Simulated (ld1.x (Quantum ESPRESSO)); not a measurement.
# A PAW potential for lanthanum, from input to tests

Do these settings give a usable potential? It is generated, then checked for transferability, scattering, ghosts and hardness.

Method: ld1.x (Quantum ESPRESSO) 7.5, LDA (PW92), scalar-relativistic.

## 1. The design

Typed settings, in words:

| Item | Value |
| --- | --- |
| element | lanthanum (La, Z = 57) |
| type | PAW |
| frozen core | [Kr] 4d10 |
| valence charge | 11 |
| reference configuration | 4f0 5s2 5p6 5d1 6s0 6p0 (charge +2) |
| partial waves | 5s (bound): rcut 2.20, rcutus 2.80 bohr; 6s (bound, empty): rcut 2.20, rcutus 2.80 bohr; 5p (bound): rcut 2.40, rcutus 3.05 bohr; 6p (bound, empty): rcut 2.40, rcutus 3.05 bohr; 5d (bound): rcut 1.95, rcutus 2.65 bohr; 5d channel at -0.6 Ry: rcut 1.95, rcutus 2.65 bohr; 4f (bound, empty): rcut 1.75, rcutus 1.90 bohr; 4f channel at -0.8 Ry: rcut 1.75, rcutus 1.90 bohr |
| local potential | all-electron potential smoothed inside 1.70 bohr (lloc = -1) |
| core correction | Bessel-smoothed model core inside 1.40 bohr |
| augmentation charge | BESSEL, radius 1.35 bohr |

The nodes and maxima of the atom's own shells, from an earlier all-electron run, set the scale for the radii.

All-electron outer shells of the reference configuration (LDA (PW92), scalar-relativistic, ld1.x):

| shell | level (eV) | outermost node (bohr) | outermost maximum (bohr) |
| --- | --- | --- | --- |
| 4p | -212.45 | 0.34 | 0.63 |
| 4d | -116.66 | 0.32 | 0.68 |
| 5s | -51.77 | 0.77 | 1.41 |
| 5p | -35.08 | 0.83 | 1.58 |
| 4f | -17.32 | – | 0.75 |
| 5d | -14.86 | 0.95 | 2.16 |
| 6s | -13.68 | 1.83 | 3.39 |
| 6p | -9.95 | 2.13 | 4.03 |

## 2. Generating the potential

Input file La.in:

```
 &input
   title='La', zed=57., rel=1, dft='PW', iswitch=3,
   config='[Xe] 4f0 5d1 6s0 6p0',
   nld=4, rlderiv=3.30, eminld=-6.0, emaxld=5.0, deld=0.02
 /
 &inputp
   pseudotype=3, lpaw=.true., tm=.true., lloc=-1, rcloc=1.70,
   nlcc=.true., new_core_ps=.true., rcore=1.40,
   which_augfun='BESSEL', rmatch_augfun=1.35,
   file_pseudopw='La.UPF', file_wfcaegen='ae.wfc', file_wfcncgen='nc.wfc', file_beta='beta', file_chi='chi', file_wfcusgen='us.wfc'
 /
8
5S  1  0   2.00   0.00  2.20  2.80  0.0
6S  2  0   0.00   0.00  2.20  2.80  0.0
5P  2  1   6.00   0.00  2.40  3.05  0.0
6P  3  1   0.00   0.00  2.40  3.05  0.0
5D  3  2   1.00   0.00  1.95  2.65  0.0
5D  3  2   0.00  -0.60  1.95  2.65  0.0
4F  4  3   0.00   0.00  1.75  1.90  0.0
4F  4  3   0.00  -0.80  1.75  1.90  0.0
 &test
   configts(1)='4f0 5s2 5p6 5d1 6s0 6p0'
 /
```

Run with:

```console
ld1.x < La.in > La.out
```

Output in La.out (without the banner and most projector matrices):

```text
     Program LD1 v.7.5
     --------------------------- All-electron run ----------------------------

     La
     scalar relativistic calculation

     atomic number is 57.00
     dft =PW   lsd =0 sic =0 latt =0  beta=0.20 tr2=1.0E-14
     Exchange-correlation= PW
                           (   1   4   0   0   0   0   0)
     mesh =1253 r(mesh) = 100.17801 a.u. xmin = -7.00 dx = 0.01250
     1 Ry =  13.60569312 eV, c = 137.03599908

     n l     nl                  e(Ry)          e(Ha)          e(eV)
     1 0     1S 1( 2.00)     -2846.2427     -1423.1213    -38725.1044
     2 0     2S 1( 2.00)      -453.9689      -226.9845     -6176.5622
     2 1     2P 1( 6.00)      -407.1776      -203.5888     -5539.9334
     3 0     3S 1( 2.00)       -97.8091       -48.9046     -1330.7610
     3 1     3P 1( 6.00)       -82.8661       -41.4330     -1127.4505
     4 0     4S 1( 2.00)       -20.4788       -10.2394      -278.6288
     4 1     4P 1( 6.00)       -15.6147        -7.8073      -212.4483
     3 2     3D 1(10.00)       -61.3389       -30.6695      -834.5587
     5 0     5S 1( 2.00)        -3.8050        -1.9025       -51.7696
     5 1     5P 1( 6.00)        -2.5784        -1.2892       -35.0808
     4 2     4D 1(10.00)        -8.5745        -4.2872      -116.6613
     4 3     4F 1( 0.00)        -1.2728        -0.6364       -17.3180
     5 2     5D 1( 1.00)        -1.0923        -0.5462       -14.8621
     6 0     6S 1( 0.00)        -1.0056        -0.5028       -13.6825
     6 1     6P 1( 0.00)        -0.7313        -0.3657        -9.9499

     final scf error:  8.7E-15 reached in  31 iterations

     Etot =  -16972.472149 Ry,   -8486.236074 Ha, -230922.247596 eV

     Ekin =   17949.289827 Ry,    8974.644913 Ha,  244212.529159 eV
     Encl =  -41035.578189 Ry,  -20517.789094 Ha, -558317.483958 eV
     Eh   =    6506.474904 Ry,    3253.237452 Ha,   88525.100863 eV
     Exc  =    -392.658692 Ry,    -196.329346 Ha,   -5342.393660 eV

     normalization and overlap integrals

     s(1S/1S) =  1.000000  <r> =   0.0251  <r2> =    0.0009  r(max) =   0.0161
     s(2S/2S) =  1.000000  <r> =   0.1075  <r2> =    0.0136  r(max) =   0.0914
     s(2P/2P) =  1.000000  <r> =   0.0943  <r2> =    0.0108  r(max) =   0.0729
     s(3S/3S) =  1.000000  <r> =   0.2856  <r2> =    0.0932  r(max) =   0.2610
     s(3P/3P) =  1.000000  <r> =   0.2835  <r2> =    0.0932  r(max) =   0.2546
     s(4S/4S) =  1.000000  <r> =   0.6545  <r2> =    0.4834  r(max) =   0.6108
     s(4P/4P) =  1.000000  <r> =   0.6935  <r2> =    0.5469  r(max) =   0.6341
     s(3D/3D) =  1.000000  <r> =   0.2601  <r2> =    0.0798  r(max) =   0.2111
     s(5S/5S) =  1.000000  <r> =   1.5499  <r2> =    2.6970  r(max) =   1.4112
     s(5P/5P) =  1.000000  <r> =   1.7874  <r2> =    3.6105  r(max) =   1.5792
     s(4D/4D) =  1.000000  <r> =   0.7679  <r2> =    0.6841  r(max) =   0.6750
     s(4F/4F) =  1.000000  <r> =   1.1480  <r2> =    1.7241  r(max) =   0.7460
     s(5D/5D) =  1.000000  <r> =   2.5832  <r2> =    7.6833  r(max) =   2.1586
     s(6S/6S) =  1.000000  <r> =   3.6994  <r2> =   15.2562  r(max) =   3.3853
     s(6P/6P) =  1.000000  <r> =   4.4318  <r2> =   21.9454  r(max) =   4.0328

     ------------------------ End of All-electron run ------------------------

     --------------------- Generating PAW atomic setup --------------------

      Generating local potential from pseudized AE potential:
      Matching radius rcloc =   1.7000

      Local pseudo, rcloc= 1.702 Estimated cut-off energy=     8.27 Ry

      Computing core charge for nlcc:

       r > 1.41 : true rho core
      Core charge pseudized with two Bessel functions
      Integrated core pseudo-charge :  11.05
      Wfc-us  5S rcutus= 2.807  Estimated cut-off energy=     7.28 Ry
      Wfc-us  6S rcutus= 2.807  Estimated cut-off energy=    14.95 Ry
      Wfc-us  5P rcutus= 3.025  Estimated cut-off energy=     9.53 Ry
      Wfc-us  6P rcutus= 3.025  Estimated cut-off energy=    17.95 Ry
      Wfc-us  5D rcutus= 2.670  Estimated cut-off energy=    16.03 Ry
      Wfc-us  5D rcutus= 2.670  Estimated cut-off energy=    17.61 Ry
      Wfc-us  4F rcutus= 1.881  Estimated cut-off energy=    45.03 Ry
      Wfc-us  4F rcutus= 1.881  Estimated cut-off energy=    56.87 Ry

     Required augmentation: BESSEL   radius:    1.350000
     Suggested rho cutoff for augmentation:  83.67 Ry

     Estimated PAW energy = -443.668571 Ryd

     The PAW screened D coefficients
     6.76330     7.23934     0.00000     0.00000     0.00000     0.00000
     0.00000     0.00000
     7.23934     6.50565     0.00000     0.00000     0.00000     0.00000
     0.00000     0.00000
     0.00000     0.00000     0.56609     2.46548     0.00000     0.00000
     0.00000     0.00000
     0.00000     0.00000     2.46548     2.93585     0.00000     0.00000
     0.00000     0.00000
     0.00000     0.00000     0.00000     0.00000     0.44747     0.32611
     0.00000     0.00000
     0.00000     0.00000     0.00000     0.00000     0.32611     0.24093
     0.00000     0.00000
     0.00000     0.00000     0.00000     0.00000     0.00000     0.00000
    -1.67914    -0.87468
     0.00000     0.00000     0.00000     0.00000     0.00000     0.00000
    -0.87468    -0.45771

     The PAW descreened D coefficients (US)
     2.17914    -1.17454     0.00000     0.00000     0.00000     0.00000
     0.00000     0.00000
    -1.17454    -2.10401     0.00000     0.00000     0.00000     0.00000
     0.00000     0.00000
     0.00000     0.00000     3.86066    -2.53116     0.00000     0.00000
     0.00000     0.00000
     0.00000     0.00000    -2.53116    -4.99412     0.00000     0.00000
     0.00000     0.00000
     0.00000     0.00000     0.00000     0.00000     0.20515     0.21808
     0.00000     0.00000
     0.00000     0.00000     0.00000     0.00000     0.21808     0.20939
     0.00000     0.00000
     0.00000     0.00000     0.00000     0.00000     0.00000     0.00000
     8.50700     4.97444
     0.00000     0.00000     0.00000     0.00000     0.00000     0.00000
     4.97444     2.91746

     ------------------- End of pseudopotential generation -------------------

     [... the all-electron block is printed once more ...]


     Computing logarithmic derivative in   3.28123
     Computing logarithmic derivative in   3.28123
     Computing the partial wave expansion
     R is outside the sphere for l=    0 j= 0.00
     R is outside the sphere for l=    0 j= 0.00
     R is outside the sphere for l=    1 j= 0.00
     R is outside the sphere for l=    1 j= 0.00
     R is outside the sphere for l=    2 j= 0.00
     R is outside the sphere for l=    2 j= 0.00
     R is outside the sphere for l=    3 j= 0.00
     R is outside the sphere for l=    3 j= 0.00

     ---------------------- Testing the pseudopotential ----------------------

     La
     scalar relativistic calculation

     atomic number is 57.00   valence charge is 11.00
     dft = SLA  PW   NOGX NOGC   lsd =0 sic =0 latt =0  beta=0.20 tr2=1.0E-14
     mesh =1253 r(mesh) = 100.17801 xmin = -7.00 dx = 0.01250

     n l     nl             e AE (Ry)        e PS (Ry)    De AE-PS (Ry)
     4 3     4F   1( 0.00)       -1.27285       -1.27284       -0.00000
     1 0     5S   1( 2.00)       -3.80499       -3.80499       -0.00000
     2 1     5P   1( 6.00)       -2.57839       -2.57839       -0.00000
     3 2     5D   1( 1.00)       -1.09235       -1.09235        0.00000
     2 0     6S   1( 0.00)       -1.00565       -1.00565        0.00000
     3 1     6P   1( 0.00)       -0.73131       -0.73131       -0.00000

     eps = 8.2E-15  iter =  3

     Etot =  -16972.472149 Ry,   -8486.236074 Ha, -230922.247596 eV
     Etotps =  -443.668571 Ry,    -221.834285 Ha,   -6036.418420 eV

     Ekin =     107.653346 Ry,      53.826673 Ha,    1464.698392 eV
     Encl =    -198.855570 Ry,     -99.427785 Ha,   -2705.567856 eV
     Ehrt =      40.192357 Ry,      20.096178 Ha,     546.844870 eV
     Ecxc =    -392.658704 Ry,    -196.329352 Ha,   -5342.393826 eV
     (Ecc =     -21.111817 Ry,     -10.555908 Ha,    -287.240902 eV)

     ---------------------- End of pseudopotential test ----------------------
```

It took 2.1 s on 1 thread of Neoverse-V2, shared host. This counts the later configuration tests of the new file too.

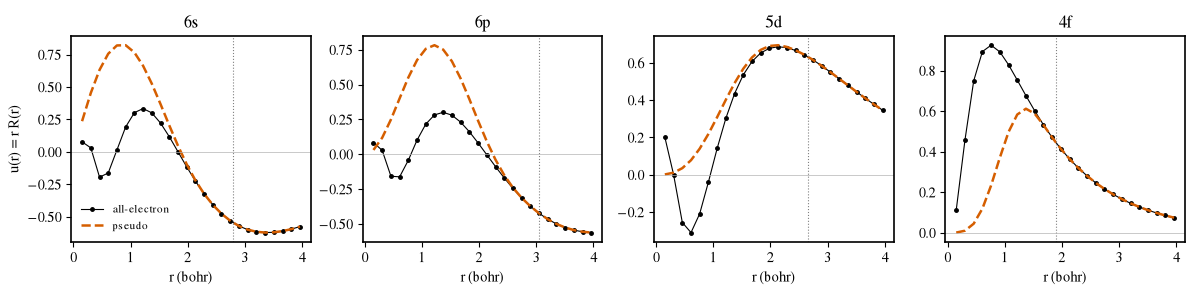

All-electron and pseudo partial waves (6s, 6p, 5d, 4f), with the matching radii dotted. The curves join 26 sampled radii, too few to resolve the innermost nodes.

## 3. Configuration tests

Input file La.test.in:

```
 &input
   title='La', zed=57., rel=1, dft='PW', iswitch=2,
   config='[Xe] 4f0 5d1 6s0 6p0'
 /
 &test
   file_pseudo='La.UPF', nconf=10,
   configts(1)='4f0 5s2 5p6 5d1 6s0 6p0',
   configts(2)='4f0 5s2 5p6 5d1 6s2 6p0',
   configts(3)='4f0 5s2 5p6 5d1 6s1 6p0',
   configts(4)='4f0 5s2 5p6 5d0 6s0 6p0',
   configts(5)='4f0 5s1 5p6 5d1 6s2 6p0',
   configts(6)='4f0 5s2 5p6 5d1 6s0 6p2',
   configts(7)='4f0 5s2 5p6 5d0 6s2 6p0',
   configts(8)='4f0 5s2 5p6 5d0 6s2 6p1',
   configts(9)='4f0 5s2 5p6 5d1 6s0 6p0', lsdts(9)=1,
   configts(10)='4f0 5s2 5p6 5d1 6s2 6p0', lsdts(10)=1
 /
```

Run with:

```console
ld1.x < La.test.in > La.test.out
```

La.test.out, the pseudopotential blocks:

```text
     ---------------------- Testing the pseudopotential ----------------------

     La
     scalar relativistic calculation

     atomic number is 57.00   valence charge is 11.00
     dft =SLA  PW   NOGX NOGC   lsd =0 sic =0 latt =0  beta=0.20 tr2=1.0E-14
     mesh =1253 r(mesh) = 100.17801 xmin = -7.00 dx = 0.01250

     n l     nl             e AE (Ry)        e PS (Ry)    De AE-PS (Ry)
     4 3     4F   1( 0.00)       -1.27285       -1.27284       -0.00000
     1 0     5S   1( 2.00)       -3.80499       -3.80499       -0.00000
     2 1     5P   1( 6.00)       -2.57839       -2.57839       -0.00000
     3 2     5D   1( 1.00)       -1.09235       -1.09235        0.00000
     2 0     6S   1( 0.00)       -1.00565       -1.00565        0.00000
     3 1     6P   1( 0.00)       -0.73131       -0.73131       -0.00000

     eps = 8.2E-15  iter =  3

     Etot =  -16972.472149 Ry,   -8486.236074 Ha, -230922.247597 eV
     Etotps =  -443.668571 Ry,    -221.834285 Ha,   -6036.418420 eV

     Ekin =     107.653346 Ry,      53.826673 Ha,    1464.698392 eV
     Encl =    -198.855570 Ry,     -99.427785 Ha,   -2705.567856 eV
     Ehrt =      40.192357 Ry,      20.096178 Ha,     546.844870 eV
     Ecxc =    -392.658704 Ry,    -196.329352 Ha,   -5342.393826 eV
     (Ecc =     -21.111817 Ry,     -10.555908 Ha,    -287.240902 eV)

     ---------------------- End of pseudopotential test ----------------------

     ---------------------- Testing the pseudopotential ----------------------

     La
     [...]
     n l     nl             e AE (Ry)        e PS (Ry)    De AE-PS (Ry)
     4 3     4F   1( 0.00)       -0.33705       -0.34300        0.00594  !
     1 0     5S   1( 2.00)       -2.87171       -2.87553        0.00382
     2 1     5P   1( 6.00)       -1.65214       -1.65559        0.00345
     3 2     5D   1( 1.00)       -0.23550       -0.23605        0.00055
     2 0     6S   1( 2.00)       -0.28026       -0.27975       -0.00050
     3 1     6P   1( 0.00)       -0.10379       -0.10394        0.00015

     eps = 9.9E-15  iter = 19

     Etot =  -16973.744028 Ry,   -8486.872014 Ha, -230939.552388 eV
     Etotps =  -444.940249 Ry,    -222.470125 Ha,   -6053.720487 eV
     dEtot_ae =      -1.271879 Ry
     dEtot_ps =      -1.271678 Ry,   Delta E=      -0.000200 Ry

     [...]
     ---------------------- End of pseudopotential test ----------------------

     ---------------------- Testing the pseudopotential ----------------------

     La
     [...]
     n l     nl             e AE (Ry)        e PS (Ry)    De AE-PS (Ry)
     4 3     4F   1( 0.00)       -0.77062       -0.77147        0.00086
     1 0     5S   1( 2.00)       -3.30469       -3.30620        0.00151
     2 1     5P   1( 6.00)       -2.08300       -2.08426        0.00126
     3 2     5D   1( 1.00)       -0.63839       -0.63862        0.00023
     2 0     6S   1( 1.00)       -0.63195       -0.63177       -0.00018
     3 1     6P   1( 0.00)       -0.40821       -0.40848        0.00027

     eps = 3.1E-15  iter = 13

     Etot =  -16973.291436 Ry,   -8486.645718 Ha, -230933.394565 eV
     Etotps =  -444.487955 Ry,    -222.243978 Ha,   -6047.566716 eV
     dEtot_ae =      -0.819287 Ry
     dEtot_ps =      -0.819385 Ry,   Delta E=       0.000098 Ry

     [...]
     ---------------------- End of pseudopotential test ----------------------
```

7 tests gave no usable energy difference (4f0 5s2 5p6 5d0 6s0 6p0; 4f0 5s1 5p6 5d1 6s2 6p0; 4f0 5s2 5p6 5d1 6s0 6p2; 4f0 5s2 5p6 5d0 6s2 6p0; others); the test run stopped with "negative rho".

Energies count from the reference configuration 4f0 5s2 5p6 5d1 6s0 6p0; the error is all-electron less pseudo. The frozen-core shift comes from a second all-electron run, not shown, with the core orbitals held at their reference shape; it is that run's ΔE less the relaxed one.

```tsv
valence configuration	charge	ΔE all-electron (eV)	error AE − PS (meV)	frozen-core shift (meV)
4f0 5s2 5p6 5d1 6s2 6p0	0	-17.305	-2.7	-1.7
4f0 5s2 5p6 5d1 6s1 6p0	+1	-11.147	+1.3	-1.0
```

## 4. Logarithmic derivatives

Taken from the files of the generation run. The phase is arctan(r·u′/u) with u = r·R, unwrapped, with energies in Ry. A pole is an energy at which the radial function vanishes at the test radius. The pseudo phase is shifted by a multiple of π to meet the all-electron one at the reference energy. Levels narrower than the energy grid can be missing from the poles. Left out: p, where the overlap operator is not positive , so their phases aren't trusted. The last column is the largest difference on the grid between −1 and +1 Ry.

```tsv
channel	radius (bohr)	reference (Ry)	poles AE	poles PS	window around the reference with phases within 0.05 rad (Ry)	largest difference near zero (rad)
s	3.28	-1.01	-3.76, 1.09	-3.76, -2.56, 1.23	-2.5 to 2.7	0.011
d	3.28	-1.09	-0.55, 4.03	-0.55, 3.56	below 1.2	0.004
f	3.28	-1.27	-1.24, 1.77	-1.24, 1.79	below 3.4	0.002
```

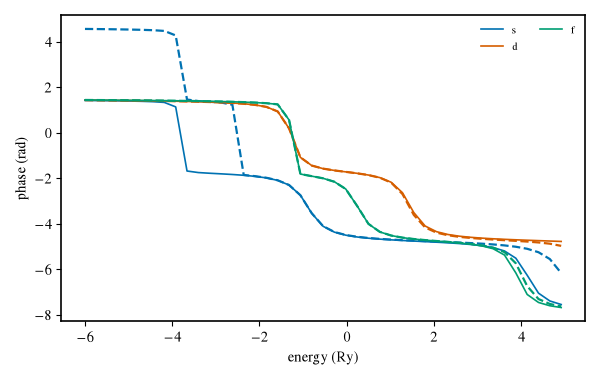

Phases by channel: all-electron solid, pseudo dashed.

## 5. Cutoff and ghost test in a Bessel basis

This step uses the generator's waves and projectors in a separate script. Basis: spherical Bessel functions vanishing at 20 bohr, q² up to the cutoff; potential fixed at the reference.

No cutoffs are read. The overlap operator is not positive in p (lowest eigenvalue -0.230), so the test is not defined there. Ghost test: ghost state, bound below the all-electron valence or empty levels of the same l: s at -35.1 eV (p not tested).

## 6. What came out

| quantity | value |
| --- | --- |
| cutoffs | not determined |
| bound ghosts | s at -35.08 eV |
| largest test error (AE − PS) | -2.7 meV, for 4f0 5s2 5p6 5d1 6s2 6p0 (7 tests unsolved) |
| largest phase difference near zero energy, channels read | 0.011 rad |
| lowest eigenvalue of the overlap (Bessel basis) | -0.230 (p) |

In words: It has a bound ghost (s), a state that the atom doesn't have, and that rules the file out. The overlap operator is not positive definite in p, so a plane-wave run would break down once the basis is large enough. The worst unpolarised test, 4f0 5s2 5p6 5d1 6s2 6p0, is off by 2.7 meV on 17.3 eV; by total energies transferability rates as very good where solved. Atomic tests can pass in spite of a ghost, since they solve only for the levels asked. The test run broke off, so later configurations gave nothing; the verdict rests on few tests. No cutoffs are read. Near zero energy the phases of the channels with partial waves that could be evaluated agree within 0.011 rad. The pseudo curves have a pole with no partner nearby in the atom's: s at -2.56 Ry. All of this concerns the isolated atom, not yet a solid.
